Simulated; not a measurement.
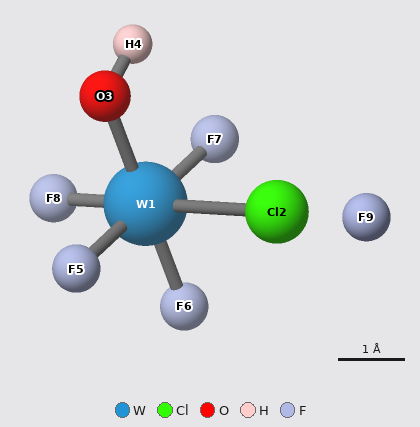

The structure as given in the input (ball-and-stick view, seen at a tilt; atoms are numbered from 1 in the order of the input). Sticks mark near contacts. Bond lengths as drawn: Cl–W 2.64 Å, F–W 1.85 Å, H–O 1.01 Å and O–W 1.94 Å.

# Run report: WHClOF₅, geometry relaxation

WHClOF₅, multiplicity 2, computed with UKS PBE/def2-SVP.

The input holds or restrains some coordinates. It belongs to a series of runs on one base structure; here: pulled along the bonds that form and break, towards end B. Figures and captions count atoms from 1; the log counts them from 0 in places.

Input
```yaml
crystal:
  periodic: [false, false, false]
  atoms:
    - { symbol: W, position_ang: [0.0, 0.0, 0.0] }
    - { symbol: Cl, position_ang: [0.0, 0.0, 2.64] }
    - { symbol: O, position_ang: [1.94, 0.0, 0.0] }
    - { symbol: H, position_ang: [2.2771, -0.9519, -0.0197] }
    - { symbol: F, position_ang: [0.0, 1.85, 0.0] }
    - { symbol: F, position_ang: [-1.85, 0.0, 0.0] }
    - { symbol: F, position_ang: [0.0, -1.85, 0.0] }
    - { symbol: F, position_ang: [0.0, 0.0, -1.85] }
    - { symbol: F, position_ang: [0.0, 0.0, 4.44] }
magnetization:
  spin_polarized: true
  initial_magnetization: 1
basis:
  gaussian: { orbitals: def2-SVP }
hamiltonian:
  xc: pbe
relax:
  f_tol: 0.15
  max_steps: 25
  restrain:
    - { distance: [1, 8], at: 1.5, k: 30.0 }
    - { distance: [0, 1], at: 3.59, k: 30.0 }
```

Hardware: 4 threads of Intel Xeon @ 2.60GHz (Ice Lake), 24 GiB of memory available, shared host.

Run as:
```bash
dft run input.yaml --threads 4 --pin off --max-ram 5120MiB --backend cpu --events-out ev --progress --plain --runs-dir out
```

What the program printed
```
The last accepted step is kept in [file] (removed where the run ends without a failure and the disk answers)
Engine: dft, x86_64-unknown-linux-gnu
Functional definition: PBE
  parameter kappa = 0.804
  parameter beta = 0.06672455060314922
  exchange = pbe_x(kappa = kappa, mu = beta*pi^2/3)
  correlation = pbe_c(beta = beta)
1443 factors; their error is unknown
mean field evaluation 1: about -29945.8996 eV, gradient 7.0e1 eV
mean field evaluation 2: about -29379.9107 eV, gradient 2.7e2 eV
mean field evaluation 4: about -29958.4110 eV, gradient 4.0e1 eV
mean field evaluation 8: about -29964.6184 eV, gradient 5.4e0 eV
mean field evaluation 16: about -29964.6644 eV, gradient 7.0e-2 eV
mean field evaluation 32: about -29957.0284 eV, gradient 3.0e1 eV
mean field evaluation 64: about -29953.9504 eV, gradient 1.7e1 eV
mean field evaluation 96: about -29964.2850 eV, gradient 3.8e0 eV
mean field -29964.66436990 eV, -1101.1811048148 hartree, gradient 1.1e-5 eV, S^2 0.753217; 6 other end points of the search recorded, 0 dependent functions left out
the calculation of the forces begins
reference -29964.66443985 eV, -1101.1811073856 hartree; 43, 42 occupied and 96, 97 virtual orbitals, 1443 factors
relax step   1: F+E_penalty+E_count = -29964.66436990 eV  Δ(F+E_penalty+E_count) = +0.000e0 eV  max|allowed force component| = 4.049e0 eV/Å  E_restraint = 14.88750000 eV  max|allowed force component, restraints' pulls added| = 3.345e1 eV/Å  Δτ_max = 0.0000 Å  (258 SCF iters, accepted)
  distance Cl 1 - F 8 = 1.8000 Å
  distance W 0 - Cl 1 = 2.6400 Å
these checks for a lower state are left out or cut short: starts, cluster_reference, orbital_swaps, neighbouring_geometries, increment
1443 factors; their error is unknown
mean field -29963.84451439 eV, -1101.1509756806 hartree, gradient 8.5e-6 eV, S^2 0.753000; 0 other end points of the search recorded, 0 dependent functions left out
[... from here on the field's lines of each further geometry are left out, up to the last ...]
relax step   2: F+E_penalty+E_count = -29963.84451439 eV  Δ(F+E_penalty+E_count) = +8.199e-1 eV  max|allowed force component| = 4.260e0 eV/Å  E_restraint = 5.67590662 eV  max|allowed force component, restraints' pulls added| = 1.964e1 eV/Å  Δτ_max = 0.1945 Å  (95 SCF iters, accepted)
relax step   3: F+E_penalty+E_count = -29963.55367098 eV  Δ(F+E_penalty+E_count) = +2.908e-1 eV  max|allowed force component| = 5.447e0 eV/Å  E_restraint = 0.93638303 eV  max|allowed force component, restraints' pulls added| = 4.485e0 eV/Å  Δτ_max = 0.1987 Å  (80 SCF iters, accepted)
relax step   4: F+E_penalty+E_count = -29964.19825846 eV  Δ(F+E_penalty+E_count) = -6.446e-1 eV  max|allowed force component| = 1.897e0 eV/Å  E_restraint = 0.21931615 eV  max|allowed force component, restraints' pulls added| = 2.556e0 eV/Å  Δτ_max = 0.1950 Å  (73 SCF iters, accepted)
relax step   5: F+E_penalty+E_count = -29964.39015357 eV  Δ(F+E_penalty+E_count) = -1.919e-1 eV  max|allowed force component| = 1.932e0 eV/Å  E_restraint = 0.18654029 eV  max|allowed force component, restraints' pulls added| = 1.138e0 eV/Å  Δτ_max = 0.1901 Å  (55 SCF iters, accepted)
relax step   6: F+E_penalty+E_count = -29964.57698142 eV  Δ(F+E_penalty+E_count) = -1.868e-1 eV  max|allowed force component| = 1.331e0 eV/Å  E_restraint = 0.24852929 eV  max|allowed force component, restraints' pulls added| = 1.999e0 eV/Å  Δτ_max = 0.1928 Å  (47 SCF iters, accepted)
relax step   7: F+E_penalty+E_count = -29964.68806771 eV  Δ(F+E_penalty+E_count) = -1.111e-1 eV  max|allowed force component| = 1.041e0 eV/Å  E_restraint = 0.27178551 eV  max|allowed force component, restraints' pulls added| = 2.348e0 eV/Å  Δτ_max = 0.1913 Å  (42 SCF iters, accepted)
relax step   8: F+E_penalty+E_count = -29964.71571961 eV  Δ(F+E_penalty+E_count) = -2.765e-2 eV  max|allowed force component| = 1.990e0 eV/Å  E_restraint = 0.14870931 eV  max|allowed force component, restraints' pulls added| = 5.684e-1 eV/Å  Δτ_max = 0.2000 Å  (43 SCF iters, accepted)
relax step   9: F+E_penalty+E_count = -29964.75175096 eV  Δ(F+E_penalty+E_count) = -3.603e-2 eV  max|allowed force component| = 2.329e0 eV/Å  E_restraint = 0.12494535 eV  max|allowed force component, restraints' pulls added| = 3.022e-1 eV/Å  Δτ_max = 0.1999 Å  (48 SCF iters, accepted)
relax step  10: F+E_penalty+E_count = -29964.81384992 eV  Δ(F+E_penalty+E_count) = -6.210e-2 eV  max|allowed force component| = 1.857e0 eV/Å  E_restraint = 0.16408847 eV  max|allowed force component, restraints' pulls added| = 9.497e-1 eV/Å  Δτ_max = 0.1487 Å  (45 SCF iters, accepted)
relax step  11: F+E_penalty+E_count = -29964.86092183 eV  Δ(F+E_penalty+E_count) = -4.707e-2 eV  max|allowed force component| = 1.224e0 eV/Å  E_restraint = 0.23257475 eV  max|allowed force component, restraints' pulls added| = 1.918e0 eV/Å  Δτ_max = 0.1474 Å  (43 SCF iters, rejected (line search))
relax step  12: F+E_penalty+E_count = -29964.81136285 eV  Δ(F+E_penalty+E_count) = +2.487e-3 eV  max|allowed force component| = 2.000e0 eV/Å  E_restraint = 0.14582033 eV  max|allowed force component, restraints' pulls added| = 6.610e-1 eV/Å  Δτ_max = 0.0737 Å  (40 SCF iters, accepted)
relax step  13: F+E_penalty+E_count = -29964.80654451 eV  Δ(F+E_penalty+E_count) = +4.818e-3 eV  max|allowed force component| = 2.107e0 eV/Å  E_restraint = 0.13019072 eV  max|allowed force component, restraints' pulls added| = 2.293e-1 eV/Å  Δτ_max = 0.0797 Å  (47 SCF iters, accepted)
relax step  14: F+E_penalty+E_count = -29964.80527266 eV  Δ(F+E_penalty+E_count) = +1.272e-3 eV  max|allowed force component| = 2.125e0 eV/Å  E_restraint = 0.12888499 eV  max|allowed force component, restraints' pulls added| = 1.936e-1 eV/Å  Δτ_max = 0.0173 Å  (41 SCF iters, accepted)
the calculation of the forces begins
reference -29964.79401212 eV, -1101.1858690785 hartree; 43, 42 occupied and 96, 97 virtual orbitals, 1443 factors
relax step  15: F+E_penalty+E_count = -29964.79394489 eV  Δ(F+E_penalty+E_count) = +1.133e-2 eV  max|allowed force component| = 2.214e0 eV/Å  E_restraint = 0.11746577 eV  max|allowed force component, restraints' pulls added| = 7.232e-2 eV/Å  Δτ_max = 0.0732 Å  (40 SCF iters, accepted)
  distance Cl 1 - F 8 = 1.5884 Å
  distance W 0 - Cl 1 = 3.5929 Å
1443 factors; their error is unknown
mean field evaluation 288: about -29962.7235 eV, gradient 8.7e0 eV
```

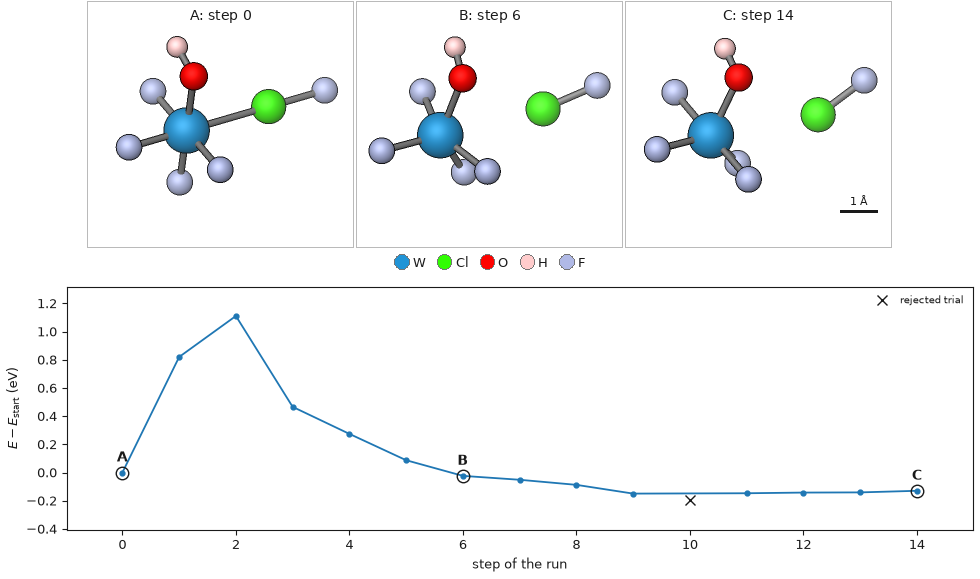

Frames of the restrained relaxation (ball-and-stick view, seen at a tilt) above the curves, on which the letters mark them (the first geometry is step 0 here and step 1 in the log).

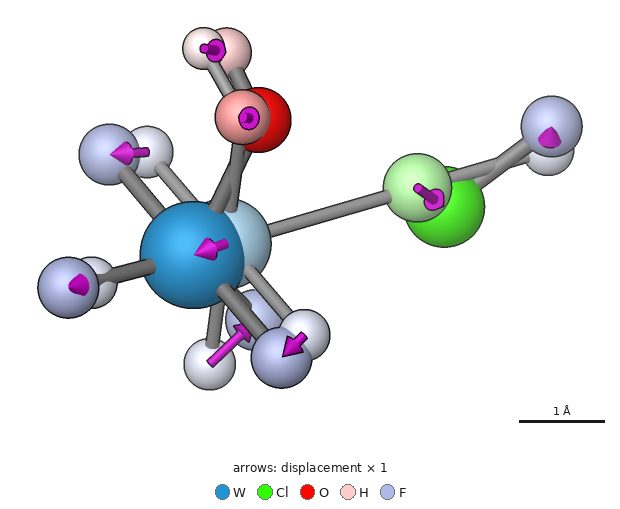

Start (faint) and end (solid) with the displacements as pink arrows, at true length (ball-and-stick view, seen at a tilt). The two geometries are laid on each other by the best rigid fit. Over 14 geometry steps the energy falls by 0.130 eV. The largest force component goes from 4 to 2.2 eV/Å. The line search rejected the trial step at point 10 (counted from 0) and went back. The atom that moves furthest after the best rigid fit is F6 (0.77 Å). By element the largest moves are F 0.77 Å, Cl 0.65 Å, H 0.51 Å, W 0.47 Å, O 0.42 Å. Among the contacts that change: W1–Cl2 2.640 → 3.593 Å, Cl2–F9 1.800 → 1.588 Å, W1–F7 1.850 → 1.920 Å, W1–O3 1.940 → 1.872 Å. Bonds break: W1–Cl2 (2.64 → 3.59 Å). Among the angles that change: O3–W1–F6 180.0° → 117.0°, F6–W1–F8 90.0° → 133.7°, O3–W1–F8 90.0° → 109.1°. (Atoms are counted from 1 in the order of the input.)

```
mean field -29964.79394489 eV, -1101.1858666078 hartree, gradient 2.7e-5 eV, S^2 0.752355; 6 other end points of the search recorded, 0 dependent functions left out
the calculation of the forces begins
reference -29964.79401212 eV, -1101.1858690785 hartree; 43, 42 occupied and 96, 97 virtual orbitals, 1443 factors
Total energy: -29964.79401212 eV, -1101.1858690785 hartree
Atom 0 at     0.004020     0.033174    -0.469877 Å, force     0.011589     0.001839    -0.012643 eV/Å
Atom 1 at    -0.456670    -0.035906     3.092652 Å, force    -1.565771    -0.236950    -2.113039 eV/Å
Atom 2 at     1.700817    -0.093810     0.311233 Å, force     0.008138    -0.011067     0.012729 eV/Å
Atom 3 at     2.013280    -1.029986     0.391014 Å, force     0.001958     0.008464    -0.016319 eV/Å
Atom 4 at    -0.217637     1.914981    -0.350882 Å, force    -0.022359     0.031599     0.007833 eV/Å
Atom 5 at    -1.472444    -0.146544     0.670425 Å, force     0.005312    -0.014837    -0.040061 eV/Å
Atom 6 at     0.142998    -1.881311    -0.509178 Å, force    -0.014845    -0.005987    -0.013023 eV/Å
Atom 7 at     0.192389     0.165127    -2.305058 Å, force     0.008445    -0.023733    -0.039390 eV/Å
Atom 8 at     0.460347     0.122375     4.379971 Å, force     1.567533     0.250673     2.213913 eV/Å
Dipole moment:     0.122904    -0.225984    -0.118188 e Å
```

Trajectory as extended XYZ (Å, eV, eV/Å), 12 of the 15 frames kept, from step=1 to step=15
```
9
Properties=species:S:1:pos:R:3:forces:R:3 step=1 energy=-29964.66437
W     0.0000    0.0000    0.0000    1.7881   1.1444   1.7732
Cl    0.0000    0.0000    2.6400   -0.0817  -0.0259  -4.0493
O     1.9400    0.0000    0.0000   -1.0633  -1.6656   0.1632
H     2.2771   -0.9519   -0.0197    0.0705   1.2549   0.0592
F     0.0000    1.8500    0.0000    0.1379   0.1774   0.1410
F    -1.8500    0.0000    0.0000   -0.7065  -0.2125   0.1277
F     0.0000   -1.8500    0.0000    0.0912  -0.6234   0.1163
F     0.0000    0.0000   -1.8500   -0.2355  -0.0479  -0.8241
F     0.0000    0.0000    4.4400   -0.0008  -0.0014   2.4929
9
Properties=species:S:1:pos:R:3:forces:R:3 step=2 energy=-29963.84451
W     0.0109    0.0076   -0.1626    1.5237   2.0786   3.9012
Cl   -0.0014   -0.0004    2.8345   -0.1911  -0.4928  -3.0622
O     1.9287   -0.0125   -0.0044   -0.9285  -1.1850   0.2472
H     2.2813   -0.9444   -0.0188    0.1879   0.7605   0.1423
F     0.0028    1.8545   -0.0062   -0.0239   0.4106   0.4099
F    -1.8530   -0.0028   -0.0048   -0.2685   0.0137   0.1722
F     0.0019   -1.8535   -0.0064    0.1897  -0.7503  -0.2266
F    -0.0041   -0.0005   -1.9194   -0.5511  -1.0243  -4.2605
F    -0.0001    0.0000    4.4985    0.0617   0.1891   2.6765
9
Properties=species:S:1:pos:R:3:forces:R:3 step=4 energy=-29964.19826
W     0.0431    0.0613   -0.4252   -0.1845  -0.0306   0.4094
Cl   -0.0246   -0.0568    3.1322   -0.0779  -0.1932  -1.8543
O     1.8936   -0.0505    0.0033   -0.5372   0.0294  -0.0914
H     2.3026   -0.9411   -0.0033    0.1262  -0.1068   0.1883
F    -0.0330    1.9083    0.0056   -0.1348  -0.4051  -0.0255
F    -1.8081    0.0083    0.0366    0.6412   0.0639   0.3014
F     0.0010   -1.8266   -0.0395   -0.0404   0.5613  -0.1049
F    -0.0138   -0.0756   -2.2466    0.1486  -0.0609  -0.7194
F     0.0063    0.0208    4.7471    0.0587   0.1420   1.8965
9
Properties=species:S:1:pos:R:3:forces:R:3 step=5 energy=-29964.39015
W     0.0483    0.0736   -0.5002   -0.7590  -0.2300  -0.6631
Cl   -0.0866   -0.2228    3.1127   -0.3383  -0.5633  -1.8804
O     1.8726   -0.0435   -0.0183    0.1653  -0.3326   0.2385
H     2.2721   -0.9417    0.1523   -0.3282   0.4676  -0.0667
F    -0.0887    1.8980   -0.0166    0.1415  -0.0390  -0.0619
F    -1.7244    0.0358    0.2052    0.5911   0.0272   0.1703
F    -0.0219   -1.7798   -0.0570    0.0866  -0.0098   0.1280
F     0.0274   -0.0723   -2.3450    0.1677   0.1940   0.2032
F     0.0683    0.1008    4.6771    0.2732   0.4860   1.9320
9
Properties=species:S:1:pos:R:3:forces:R:3 step=6 energy=-29964.57698
W     0.0288    0.0596   -0.5395   -0.3897  -0.2411  -0.2232
Cl   -0.2458   -0.3215    3.0671   -0.5821  -0.4916  -1.3092
O     1.8409   -0.0244   -0.0139    0.2007  -0.2596   0.2793
H     2.2278   -0.9144    0.2254   -0.4117   0.4568  -0.1872
F    -0.0510    1.8888   -0.0558    0.1003  -0.0557  -0.1768
F    -1.6534    0.0445    0.3733    0.6088  -0.0218  -0.1078
F     0.0137   -1.7772   -0.0252    0.0270  -0.0101   0.0264
F     0.0497   -0.0438   -2.3888   -0.0339   0.1752   0.3675
F     0.1564    0.1366    4.5678    0.4805   0.4480   1.3309
9
Properties=species:S:1:pos:R:3:forces:R:3 step=7 energy=-29964.68807
W     0.0366    0.0460   -0.5287   -0.1867  -0.2012   0.1510
Cl   -0.4356   -0.3040    3.0506   -0.6754  -0.2542  -1.0413
O     1.8457   -0.0109    0.0096   -0.0044   0.1017   0.1080
H     2.2169   -0.8972    0.2385   -0.1797   0.0172  -0.0536
F    -0.0184    1.8886   -0.0868    0.0336  -0.1047  -0.1671
F    -1.6036    0.0318    0.4467    0.4092  -0.0314  -0.0418
F     0.0496   -1.7969   -0.0149    0.0246   0.1024  -0.0891
F     0.0210   -0.0238   -2.3705   -0.0160   0.0958   0.1111
F     0.2548    0.1144    4.4659    0.5946   0.2744   1.0226
9
Properties=species:S:1:pos:R:3:forces:R:3 step=9 energy=-29964.75175
W     0.0375   -0.0121   -0.4732   -0.0651   0.3023   0.1690
Cl   -0.5284   -0.0193    3.0729   -1.2379  -0.2096  -2.1631
O     1.8108   -0.0783    0.1529   -0.1946   0.0162  -0.0671
H     2.1839   -0.9873    0.2303   -0.0037  -0.1273  -0.0043
F    -0.1009    1.8703   -0.2513   -0.0400  -0.0545   0.0461
F    -1.4185   -0.1311    0.7167    0.0804  -0.0680  -0.1617
F     0.1142   -1.9309   -0.3814    0.0551   0.1723  -0.1251
F     0.0162    0.2011   -2.3076    0.1011  -0.2610  -0.0228
F     0.2523    0.1356    4.4509    1.3046   0.2295   2.3291
9
Properties=species:S:1:pos:R:3:forces:R:3 step=10 energy=-29964.81385
W     0.0248    0.0199   -0.4653    0.0350  -0.0114  -0.0987
Cl   -0.5203    0.0811    3.0827   -1.0708   0.0113  -1.6989
O     1.7778   -0.0733    0.2003   -0.1051   0.0202  -0.0164
H     2.1299   -0.9937    0.2820   -0.0514  -0.0240  -0.0131
F    -0.1685    1.9073   -0.3135   -0.0221  -0.1229  -0.0161
F    -1.4311   -0.1332    0.7132    0.0262   0.0658  -0.1319
F     0.1320   -1.8996   -0.4137    0.0185   0.1560  -0.0698
F     0.0894    0.1285   -2.3153    0.0321  -0.0595   0.1883
F     0.3330    0.0111    4.4398    1.1376  -0.0354   1.8565
9
Properties=species:S:1:pos:R:3:forces:R:3 step=11 energy=-29964.86092 accepted=F
W     0.0193    0.0252   -0.4651    0.1100   0.1679  -0.0727
Cl   -0.5025   -0.0521    3.0879   -0.7611  -0.1204  -1.1254
O     1.7565   -0.0923    0.2332   -0.0786   0.0126   0.0111
H     2.0890   -1.0207    0.3026   -0.0091  -0.0329  -0.0086
F    -0.1809    1.9099   -0.2964   -0.0081  -0.0897  -0.0219
F    -1.4534   -0.1429    0.6787   -0.0904  -0.0333   0.0575
F     0.1218   -1.8900   -0.4618    0.0255  -0.0176  -0.0380
F     0.1362    0.1607   -2.3048    0.0243  -0.0308  -0.0257
F     0.3811    0.1504    4.4360    0.7875   0.1443   1.2238
9
Properties=species:S:1:pos:R:3:forces:R:3 step=12 energy=-29964.81136
W     0.0161    0.0239   -0.4704    0.0630   0.0031  -0.1049
Cl   -0.4866    0.0613    3.0824   -1.2449  -0.0015  -1.8768
O     1.7514   -0.0741    0.2346   -0.0695  -0.0081   0.0249
H     2.0804   -1.0022    0.3359   -0.0239   0.0066  -0.0352
F    -0.1887    1.9095   -0.3326   -0.0187  -0.0645  -0.0167
F    -1.4471   -0.1314    0.6942    0.0186   0.0254  -0.0604
F     0.1442   -1.8941   -0.4444   -0.0173   0.1046  -0.0406
F     0.1207    0.1337   -2.3167    0.0186  -0.0490   0.1102
F     0.3767    0.0215    4.4273    1.2740  -0.0167   1.9995
9
Properties=species:S:1:pos:R:3:forces:R:3 step=14 energy=-29964.80527
W     0.0076    0.0309   -0.4701   -0.1288   0.0728  -0.1510
Cl   -0.4521    0.0189    3.0930   -1.4467  -0.0820  -2.0246
O     1.7070   -0.0807    0.3028    0.0549  -0.0893   0.0075
H     2.0298   -1.0143    0.3781    0.0075   0.0231   0.0080
F    -0.2262    1.9148   -0.3715    0.0105  -0.0234   0.0055
F    -1.4621   -0.1370    0.6804    0.0092  -0.0007  -0.0281
F     0.1313   -1.8848   -0.5031    0.0454   0.0317   0.0214
F     0.1896    0.1420   -2.3098    0.0059  -0.0099   0.0358
F     0.4421    0.0584    4.4104    1.4423   0.0776   2.1255
9
Properties=species:S:1:pos:R:3:forces:R:3 step=15 energy=-29964.79395
W     0.0040    0.0332   -0.4699    0.0116   0.0018  -0.0126
Cl   -0.4567   -0.0359    3.0927   -1.5658  -0.2369  -2.1130
O     1.7008   -0.0938    0.3112    0.0081  -0.0111   0.0127
H     2.0133   -1.0300    0.3910    0.0020   0.0085  -0.0163
F    -0.2176    1.9150   -0.3509   -0.0224   0.0316   0.0078
F    -1.4724   -0.1465    0.6704    0.0053  -0.0148  -0.0401
F     0.1430   -1.8813   -0.5092   -0.0148  -0.0060  -0.0130
F     0.1924    0.1651   -2.3051    0.0084  -0.0237  -0.0394
F     0.4603    0.1224    4.3800    1.5675   0.2507   2.2139
```

Summary

| quantity | value |
| --- | --- |
| outcome | converged under the restraints of the input |
| total energy | −29964.7940 eV |
| mean-field energy | −29964.7940 eV |
| ⟨S²⟩ | 0.752 |
| largest force (length of the vector) at the end, held atoms and coordinates included | 2.724 eV/Å |
| wall time | 51 s (CPU time 3.1 min) |
| peak memory | 0.4 GiB |
